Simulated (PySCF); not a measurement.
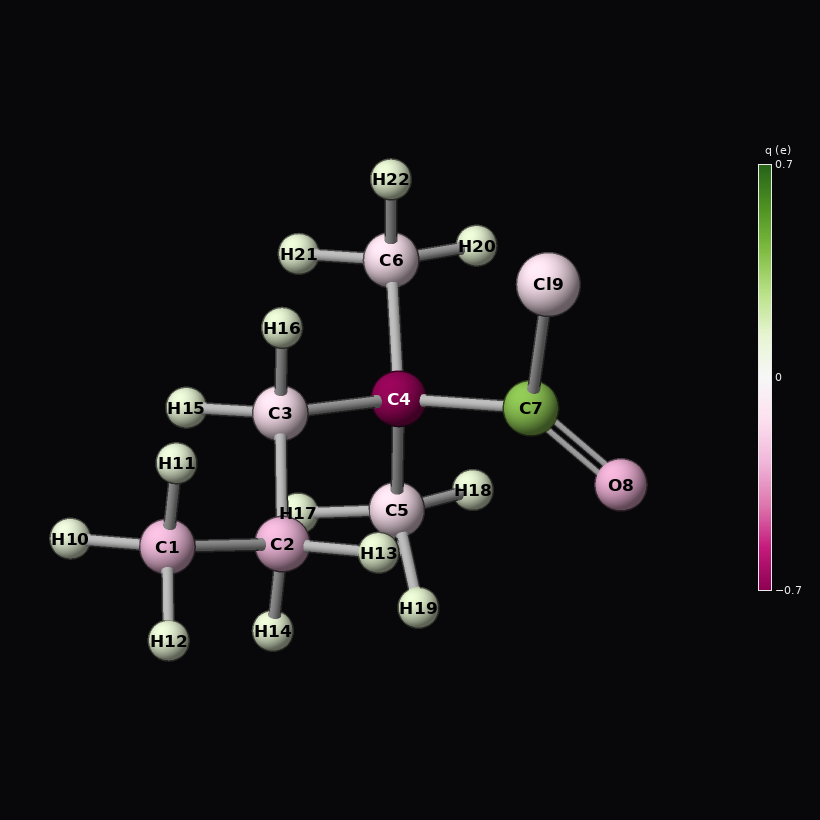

Atoms are coloured by their Mulliken charges. Computed geometry: GFN2-xTB optimisation. No frequency run is at hand to confirm it as a minimum. Level of theory: PBE0/pcSseg-1, gas phase (PySCF 2.14.0).

List the Mulliken charges.

```csv
atom,value (e)
C1,−0.25
C2,−0.27
C3,−0.12
C4,−0.67
C5,−0.12
C6,−0.12
C7,0.38
O8,−0.29
Cl9,−0.12
H10,0.11
H11,0.11
H12,0.12
H13,0.13
H14,0.12
H15,0.12
H16,0.13
H17,0.12
H18,0.12
H19,0.13
H20,0.12
H21,0.12
H22,0.13
```

Mulliken values depend strongly on the basis set and can even reverse the polarity of a bond.

Timing: the PBE0/pcSseg-1 NMR shielding run behind this (22 atoms in its input) needed 2.2 min (wall time) on one thread (processor not recorded).
